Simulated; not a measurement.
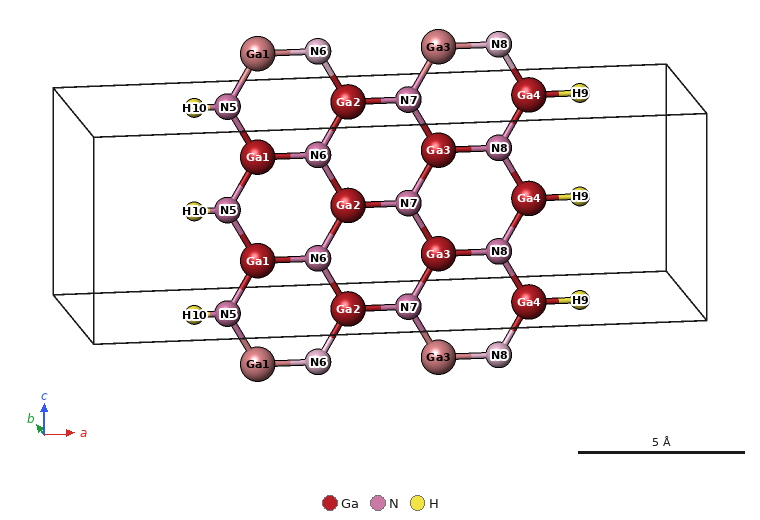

Fig. 1: The starting structure (ball-and-stick view of the 2 repeat of the cell, with the vacuum cut short, seen slightly off an axis; neighbours outside the cell are drawn fainter; atoms are numbered from 1 in the order of the input). An atom can appear more than once, as a periodic image.

**Run report: Ga2HN2, geometry relaxation (part 1 of 3)**

System: Ga2HN2 (10 atoms in the cell).
Method: DFT PBE, scalar-relativistic, plane waves, PAW, spin-polarised.

It belongs to a series of runs on one base structure; here: zigzag ribbon, 4 formula units a period, edges capped with H, edge spins parallel. Figures and captions count atoms from 1; the log counts them from 0 in places.

Input file:
```yaml
crystal:
  lattice:
    - [20.9, 0.0, 0.0]
    - [0.0, 9.3, 0.0]
    - [0.0, 0.0, 3.2121980018]
  atoms:
    - { symbol: Ga, position: [0.3093719253, 0.5, 0.5], spin: 1.0 }
    - { symbol: Ga, position: [0.4424745603, 0.5, 0.0] }
    - { symbol: Ga, position: [0.5755771953, 0.5, 0.5] }
    - { symbol: Ga, position: [0.7086798303, 0.5, 0.0], spin: 1.0 }
    - { symbol: "N", position: [0.2650043803, 0.5, 0.0], spin: 1.0 }
    - { symbol: "N", position: [0.3981070153, 0.5, 0.5] }
    - { symbol: "N", position: [0.5312096503, 0.5, 0.0] }
    - { symbol: "N", position: [0.6643122853, 0.5, 0.5], spin: 1.0 }
    - { symbol: H, position: [0.7837994475, 0.5, 0.0] }
    - { symbol: H, position: [0.2162005525, 0.5, 0.0] }
basis:
  ecutwfc: 420
kpoints:
  mp_grid: { grid: [1, 1, 17] }
hamiltonian:
  xc: pbe
scf:
  occupations: { method: gaussian, width: 0.05 }
output:
  forces: true
  stress: true
  eigenvalues: true
  populations: true
  write_density: true
  write_potential: true
  elf: true
  volumetric_format: npy
magnetization:
  spin_polarized: true
relax:
  adjacent_minimum: "off"
  f_tol: 0.02
  max_steps: 45
  cell: { fix: [a, b, alpha, beta, gamma], stress_tol: 0.03 }
```

Command:
```bash
dft run input.yaml --threads 4 --pin off --max-ram 11264MiB --backend cpu --events-out ev --progress --plain --runs-dir out
```

Log:
```
Engine: dft, x86_64-unknown-linux-gnu
Pseudopotentials: kind: paw
Pseudopotential: Ga, paw, valence charge 13, recommended cutoff 420 eV (normal), Ga.paw
Pseudopotential: N, paw, valence charge 5, recommended cutoff 420 eV (normal), N.paw
Pseudopotential: H, paw, valence charge 1, recommended cutoff 420 eV (normal), H.paw
Functional definition: PBE
  parameter kappa = 0.804
  parameter beta = 0.06672455060314922
  exchange = pbe_x(kappa = kappa, mu = beta*pi^2/3)
  correlation = pbe_c(beta = beta)
Crystal: 10 atoms, lattice volume = 624.355 Å³
Basis set: ecut = 420 eV, 12253 PW (Γ), exchange–correlation on 288×128×48 points (8 copies of the dense FFT grid, shifted against one another)
Bands: 49, of which v1, the nominal top of the filled ones, is band 37 counted from 1 (36 counted from 0)
Symmetry: 4 space group operations
Space group: Pmm2 (ITA 25), of the structure as read, at distance tolerance 8.5e-5 Å
Magnetic group: BNS 25.57 (UNI 155), of the structure as read, at distance tolerance 8.5e-5 Å
k-points: 9 of 17
Non-local potential: Ga, projectors of the file, l = 0: 2, l = 1: 2, l = 2: 3, l = 3: 1
Non-local potential: N, projectors of the file, l = 0: 2, l = 1: 2, l = 2: 1
Non-local potential: H, projectors of the file, l = 0: 2, l = 1: 1
PAW form: soft (Blöchl's): semilocal exchange-correlation on the pseudo side does not see the compensation charge
PAW one-centre angular grid: Ga, 590 points (default); XC on 64 Gauss nodes
PAW one-centre angular grid: N, 110 points (default); XC on 64 Gauss nodes
PAW one-centre angular grid: H, 110 points (default); XC on 64 Gauss nodes
Initial density: superposition of atomic densities (neutral atoms: chi_scale 0, normalization atom)
Starting moments: Σ|m| = 4 μB on 4 of 10 sites
Initial wavefunctions: pseudopotential atomic-orbital guess
Functional: x = pbe(κ = 0.804, μ = 0.2195149727645171), c = pbe(β = 0.06672455060314922)
SCF iter   1: F=—  HF=-16711.392526 eV  |F-HF|=—  |Δ(HF+E_count)|=         —  Δρ=5.27e-2 (↑3.90e-2 ↓5.27e-2)  dr2=4.24e1  dr2_m=4.93e0  M=0.000 μB ∫|m|=0.487 μB  β_m=0.30  ethr=3.10e-3  ⟨swp⟩=9.8  Hψ=4155  notcnv=0
preconditioner: auto → Resta (q_TF=auto, 1.912 Å⁻¹)  ε∞=1.7  [insulator: Δε(μ)=4.035 eV  Ē_g=15.790 eV  σ=0.050 eV  W_gap=1.00  n_scr=52 (ndim 8)  ℏωp=12.8 eV  f_vac=0.682  D(μ)=0.00/eV (n_scr^D=0)  ε∞_Penn≈1.7  vacuum switching on, ρ_ref=1.8e-2 e/Å³]
spin=Collinear: Resta preconditioning applied to the charge; magnetization (m = ρ↑ − ρ↓) channel mixes plain (no charge-response kernel on spin).
SCF iter   2: F=—  HF=-16700.883174 eV  |F-HF|=—  |Δ(HF+E_count)|=    1.05e1  Δρ=2.59e-2 (↑2.12e-2 ↓2.59e-2)  dr2=3.52e0  dr2_m=2.47e0  M=0.000 μB ∫|m|=0.433 μB  β_m=0.30  ethr=3.10e-3  ⟨swp⟩=3.6  Hψ=2137  notcnv=0  defer=102
SCF iter   3: F=—  HF=-16700.370368 eV  |F-HF|=—  |Δ(HF+E_count)|=   5.13e-1  Δρ=1.66e-2 (↑1.64e-2 ↓1.66e-2)  dr2=7.97e-1  dr2_m=1.25e0  M=0.000 μB ∫|m|=0.357 μB  β_m=0.30  ethr=3.10e-3  ⟨swp⟩=2.8  Hψ=1357  notcnv=0  defer=104
SCF iter   4: F=—  HF=-16700.321698 eV  |F-HF|=—  |Δ(HF+E_count)|=   4.87e-2  Δρ=1.07e-2 (↑1.05e-2 ↓1.07e-2)  dr2=5.94e-2  dr2_m=6.30e-1  M=0.000 μB ∫|m|=0.285 μB  β_m=0.30  ethr=1.08e-3  ⟨swp⟩=3.6  Hψ=1202  notcnv=0  defer=104
SCF iter   5: F=—  HF=-16700.376605 eV  |F-HF|=—  |Δ(HF+E_count)|=   5.49e-2  Δρ=7.60e-3 (↑7.60e-3 ↓7.47e-3)  dr2=6.69e-3  dr2_m=3.22e-1  M=0.000 μB ∫|m|=0.229 μB  β_m=0.30  ethr=8.03e-5  ⟨swp⟩=2.9  Hψ=1527  notcnv=0  defer=104
SCF iter   6: F=—  HF=-16700.409065 eV  |F-HF|=—  |Δ(HF+E_count)|=   3.25e-2  Δρ=5.49e-3 (↑5.32e-3 ↓5.49e-3)  dr2=1.33e-3  dr2_m=1.67e-1  M=0.000 μB ∫|m|=0.183 μB  β_m=0.30  ethr=9.04e-6  ⟨swp⟩=2.4  Hψ=1313  notcnv=0  defer=101
Mixer restart at iter 6: flushing history
spin-set hold released at iteration 6 (site moments contracting): the magnetisation degrees of freedom join the quasi-Newton model from the next iteration; the mixer history was flushed
SCF iter   7: F=—  HF=-16700.426627 eV  |F-HF|=—  |Δ(HF+E_count)|=   1.76e-2  Δρ=3.93e-3 (↑3.87e-3 ↓3.93e-3)  dr2=4.88e-4  dr2_m=8.68e-2  M=0.000 μB ∫|m|=0.147 μB  β_m=0.65  ethr=1.79e-6  ⟨swp⟩=2.4  Hψ=1473  notcnv=0  defer=100
SCF iter   8: F=—  HF=-16700.448949 eV  |F-HF|=—  |Δ(HF+E_count)|=   2.23e-2  Δρ=5.06e-4 (↑2.18e-4 ↓5.06e-4)  dr2=1.47e-3  dr2_m=5.82e-4  M=0.000 μB ∫|m|=0.033 μB  β_m=0.64  ethr=6.59e-7  ⟨swp⟩=3.2  Hψ=1890  notcnv=0  defer=100
SCF iter   9: F=—  HF=-16700.449000 eV  |F-HF|=—  |Δ(HF+E_count)|=   5.13e-5  Δρ=3.08e-4 (↑3.08e-4 ↓1.44e-4)  dr2=3.89e-4  dr2_m=2.56e-4  M=0.000 μB ∫|m|=0.022 μB  β_m=0.70  ethr=6.59e-7  ⟨swp⟩=2.5  Hψ=1515  notcnv=0  defer=100
SCF iter  10: F=—  HF=-16700.449114 eV  |F-HF|=—  |Δ(HF+E_count)|=   1.14e-4  Δρ=1.23e-4 (↑1.23e-4 ↓1.18e-4)  dr2=7.76e-5  dr2_m=6.64e-5  M=0.000 μB ∫|m|=0.011 μB  β_m=0.82  ethr=5.26e-7  ⟨swp⟩=2.0  Hψ=1231  notcnv=0  defer=100
SCF iter  11: F=—  HF=-16700.449383 eV  |F-HF|=—  |Δ(HF+E_count)|=   2.69e-4  Δρ=9.33e-5 (↑9.33e-5 ↓8.65e-5)  dr2=1.91e-4  dr2_m=9.47e-6  M=0.000 μB ∫|m|=0.004 μB  β_m=0.82  ethr=1.05e-7  ⟨swp⟩=2.5  Hψ=1572  notcnv=0  defer=100
SCF iter  12: F=—  HF=-16700.449350 eV  |F-HF|=—  |Δ(HF+E_count)|=   3.28e-5  Δρ=2.47e-5 (↑2.26e-5 ↓2.47e-5)  dr2=1.15e-5  dr2_m=7.44e-7  M=0.000 μB ∫|m|=0.001 μB  β_m=0.63  ethr=1.05e-7  ⟨swp⟩=2.0  Hψ=1428  notcnv=0  defer=100
SCF iter  13: F=—  HF=-16700.449347 eV  |F-HF|=—  |Δ(HF+E_count)|=   3.28e-6  Δρ=4.30e-6 (↑4.30e-6 ↓3.70e-6)  dr2=2.56e-7  dr2_m=3.16e-8  M=0.000 μB ∫|m|=0.000 μB  β_m=0.64  ethr=1.55e-8  ⟨swp⟩=2.0  Hψ=1352  notcnv=0  defer=100
SCF iter  14: F=—  HF=-16700.449347 eV  |F-HF|=—  |Δ(HF+E_count)|=   3.06e-8  Δρ=1.40e-6 (↑1.40e-6 ↓9.18e-7)  dr2=2.47e-8  dr2_m=2.96e-9  M=0.000 μB ∫|m|=0.000 μB  β_m=0.60  ethr=1.35e-10  ⟨swp⟩=21.0  Hψ=7440  notcnv=0
SCF iter  15: F=—  HF=-16700.449347 eV  |F-HF|=—  |Δ(HF+E_count)|=   2.18e-9  Δρ=4.37e-7 (↑2.99e-7 ↓4.37e-7)  dr2=8.44e-10  dr2_m=6.02e-10  M=0.000 μB ∫|m|=0.000 μB  β_m=0.62  ethr=3.34e-11  ⟨swp⟩=9.0  Hψ=5316  notcnv=0
SCF iter  16: F=—  HF=-16700.449347 eV  |F-HF|=—  |Δ(HF+E_count)|=  5.46e-10  Δρ=1.57e-7 (↑1.57e-7 ↓1.52e-7)  dr2=1.00e-10  dr2_m=1.16e-10  M=0.000 μB ∫|m|=0.000 μB  β_m=0.66  ethr=1.14e-12  ⟨swp⟩=8.0  Hψ=4740  notcnv=0
SCF iter  17: F=-16700.449347 eV  HF=-16700.449347 eV  |F-HF|=1.13e-10  |Δ(HF+E_count)|=  1.46e-10  Δρ=8.18e-8 (↑7.11e-8 ↓8.18e-8)  dr2=1.01e-10  dr2_m=1.48e-11  M=0.000 μB ∫|m|=0.000 μB  ethr=1.00e-12  ⟨swp⟩=6.3  Hψ=3930  notcnv=0
WARN: the starting moments were not kept: the SCF closed with an absolute magnetisation of 5.7e-6 μB, where they sum to 4 μB in size (4 sites). That is at most 0.1 of that sum. Measured as dr2_m measures the in/out step, that magnetisation stands 4.0e-12 eV from none, at or under the dr2_threshold of 1.0e-7 eV: it is no larger than a step whose dr2_m would equal this threshold. The system may hold no moment; this SCF shows only that its start led to no more than that. To try another start: raise the starting moments (crystal.atoms[].spin, magnetization.per_species, magnetization.initial_magnetization, or on a non-collinear deck that types none of these the spinor_matrix: blocks that start its atoms; where the total moment is fixed, keep their sum and leave initial_magnetization as it is; typed ones take the place of any that the run laid by itself, positive ones on a crystal's lanthanoids without a Hubbard term where scf.initial_density.shell_occupations: [] is typed) or, if the notice of its spin-set hold's release reads "site moments contracting" or "site moments show no strong build", lengthen the hold (scf.mixing.spin_hold: { on: { confirm: 4 } }). Each may lead to a state that holds a moment. A second SCF, from the converged charge density, with the starting moments and any scf.initial_density.shell_occupations laid on it anew, would have followed, and was not run: the deck does not ask for one (magnetization.retry_lost_moments is false, the default). To let it run, set magnetization.retry_lost_moments: true and run the deck again, where that key's refused combinations let it; where memory then withholds it, that run's warning says so.
SCF 1 converged in 17 iterations: F = -16700.449347 eV  dr2 = 1.01e-10
  greatest PAW one-centre occupation: 0.996 electrons in one spin orbital (limit 2), on the Ga atom at site 0 (counted from 0), in its partial waves of l = 2
relax step   1: F+E_penalty+E_count = -16700.44934680 eV  Δ(F+E_penalty+E_count) = +0.000e0 eV  max|allowed force component| = 6.983e-1 eV/Å  Δτ_max = 0.0000 Å  P = -0.138 GPa  Ω = 624.355 Å³  fix = [a, b, alpha, beta, gamma]  reactions: a -0.270, b +0.002 GPa  (17 SCF iters, dr2 threshold 1.00e-7 eV, accepted)
Crystal: 10 atoms, lattice volume = 624.986 Å³
Basis set: ecut = 420 eV, 12277 PW (Γ), exchange–correlation on 288×128×48 points (8 copies of the dense FFT grid, shifted against one another)
Initial density: handed on by an earlier stage of this run
Starting moments: Σ|m| = 4 μB on 4 of 10 sites; this step starts from the density that it was given
Initial wavefunctions: those handed on with the density
iter 1 solved again at ethr=2.06e-5 eV; its pass at ethr=3.10e-3 eV (dr2=1.53e-2 eV) is discarded
```

The PBE cell relaxation behind this (10 atoms in its input) took 54 s of wall time on 4 threads of Intel Xeon 6975P-C (Granite Rapids), with a peak memory of 1.4 GiB. The host was shared, so the time is rough. The program was a development build.
